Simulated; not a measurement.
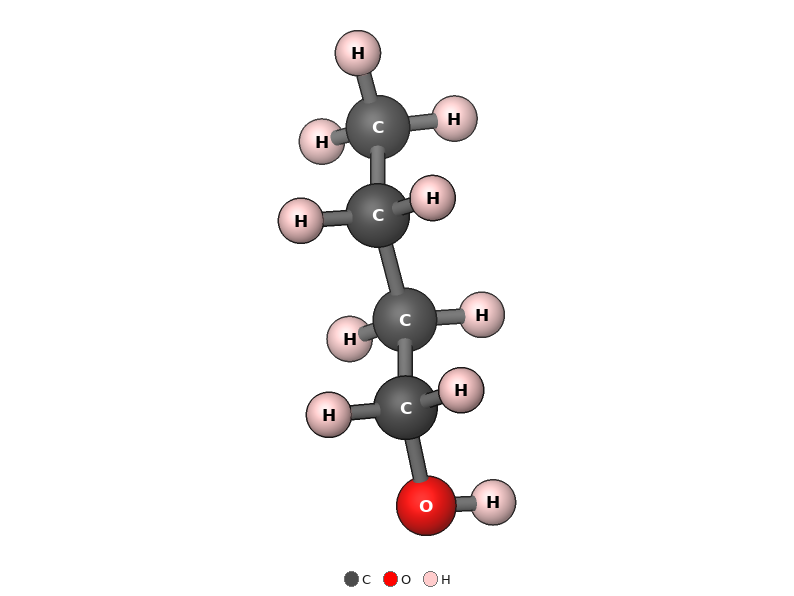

The structure as it stands in the input.

Input file:

```yaml
crystal:
  periodic: [false, false, false]
  atoms:
    - {symbol: C, position_ang: [-2.139242, 0.189600, 0.117730]}
    - {symbol: C, position_ang: [-0.805189, -0.043492, -0.569854]}
    - {symbol: C, position_ang: [0.379622, 0.108744, 0.370095]}
    - {symbol: C, position_ang: [1.709300, -0.136141, -0.314239]}
    - {symbol: O, position_ang: [2.819057, 0.059133, 0.536851]}
    - {symbol: H, position_ang: [-2.290414, -0.521091, 0.935077]}
    - {symbol: H, position_ang: [-2.974179, 0.078359, -0.577665]}
    - {symbol: H, position_ang: [-2.192019, 1.195529, 0.543076]}
    - {symbol: H, position_ang: [-0.791042, -1.045586, -1.013965]}
    - {symbol: H, position_ang: [-0.694748, 0.658469, -1.404317]}
    - {symbol: H, position_ang: [0.270956, -0.593515, 1.207974]}
    - {symbol: H, position_ang: [0.388184, 1.113687, 0.806099]}
    - {symbol: H, position_ang: [1.841424, 0.571052, -1.137812]}
    - {symbol: H, position_ang: [1.723006, -1.145349, -0.752442]}
    - {symbol: H, position_ang: [2.733581, -0.540097, 1.282692]}
basis:
  gaussian: {orbitals: "6-31G*"}
hamiltonian: {xc: {name: revPBE}, dispersion: d4}
md: {timestep: 1 fs, n_steps: 30, ensemble: nvt_langevin, temperature: 700, initial_velocities: maxwell_boltzmann, friction: 0.01, seed: 87}
```

Command:

```sh
dft run in.yaml --threads 4 --pin off --events-out ev --progress --plain --max-ram 10444MiB
```

Output (its end):

```
mean field -6354.83326022 eV, -233.5358148522 hartree, gradient 1.2e-5 eV, S^2 0.000000; 1 other end points of the search recorded, 0 dependent functions left out
the calculation of the forces begins
reference -6354.83329044 eV, -233.5358159630 hartree; 21, 21 occupied and 74, 74 virtual orbitals, 1251 factors
md step    30: t =    30.00 fs  T =   266.7 K  F+E_penalty+E_count = -6355.65351983 eV  E_kin = 0.517078 eV  (48 SCF iters, 5 dispersion substeps)
Total energy: -6355.65355005 eV, -233.5659599478 hartree
Atom 0 at    -2.354653     0.119245     0.237971 Å, force     2.116734     0.433755     0.666896 eV/Å
Atom 1 at    -0.942899    -0.110915    -0.455629 Å, force     0.194559    -0.712798    -3.239189 eV/Å
Atom 2 at     0.457391    -0.065143     0.287990 Å, force     0.378265    -2.665991     2.313096 eV/Å
Atom 3 at     1.856495    -0.057967    -0.487036 Å, force    -2.619141    -0.509339     0.073958 eV/Å
Atom 4 at     2.976682     0.019191     0.401429 Å, force    -0.937672    -0.606409     0.911750 eV/Å
Atom 5 at    -2.247417    -0.366385     1.248786 Å, force    -0.765945     0.134081    -0.602902 eV/Å
Atom 6 at    -3.199793    -0.269237    -0.394120 Å, force     0.644973     0.235413     0.587019 eV/Å
Atom 7 at    -2.422374     1.225696     0.409249 Å, force    -0.456528    -0.583989    -0.019696 eV/Å
Atom 8 at    -1.005888    -1.154622    -0.985950 Å, force     0.269346     1.242771     0.990698 eV/Å
Atom 9 at    -0.913718     0.554301    -1.422013 Å, force     0.116246    -0.506737     1.511405 eV/Å
Atom 10 at     0.509539    -1.143444     0.909837 Å, force    -0.200012     2.292167    -1.095579 eV/Å
Atom 11 at     0.629037     0.680802     1.101276 Å, force    -0.808307     0.191086    -0.349791 eV/Å
Atom 12 at     1.779737     0.823794    -1.130306 Å, force     0.724378     0.339636    -0.248416 eV/Å
Atom 13 at     1.754951    -0.969388    -1.135469 Å, force     0.933047     0.218640     0.142693 eV/Å
Atom 14 at     2.674918    -0.366397     1.301115 Å, force     0.410057     0.497714    -1.641942 eV/Å
Dipole moment:    -0.335962    -0.097974     0.104498 e Å
```

Self-consistency was reached.

The run behind this (15 atoms in its input) took 34 s of wall time on 4 threads of Arm Neoverse V1. The host was shared, so the time is rough. The program was a development build.
